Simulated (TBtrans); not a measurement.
# Conductance against thickness: layers of LiF(001) between Al(100) leads

Runs of layers of LiF(001) between Al(100) leads, by PBE in SIESTA and TBtrans, DZP basis; each point is a run of its own. The atoms stand where they were built, without relaxation. Both spins are treated alike. The vertical scale is logarithmic.

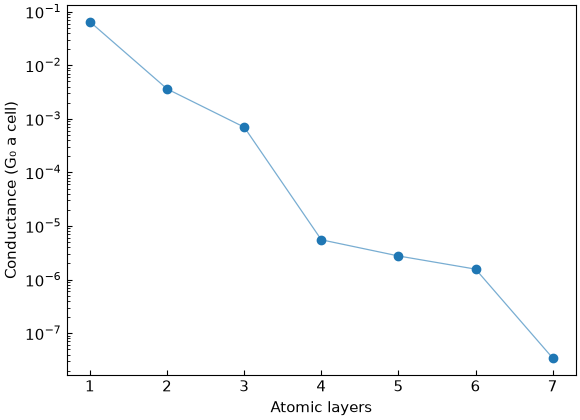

With one layer the conductance is 0.0647 G₀ a cell, with seven it is 3.44 × 10⁻⁸.

Unless a measurement is named, the values are calculated.

Measured cost of this study's runs, whether or not they are used above (TBtrans, transmission, PBE, k-mesh 10×10×2, basis DZP, transverse mesh 18×18), all on 4 MPI ranks of Arm Neoverse V2, shared host:

| formula | atoms | wall time |
| --- | --- | --- |
| LiAl13F | 15 | 41 s |
| LiAl6F | 16 | 42 s |
| Li3Al13F3 | 19 | 42 s |
| LiAl3F | 20 | 43 s |
| Li5Al13F5 | 23 | 45 s |
| LiAl2F | 24 | 45 s |
| Li7Al13F7 | 27 | 48 s |

Each time is that of one step. Some steps read the files of earlier runs, which need not all be listed here.
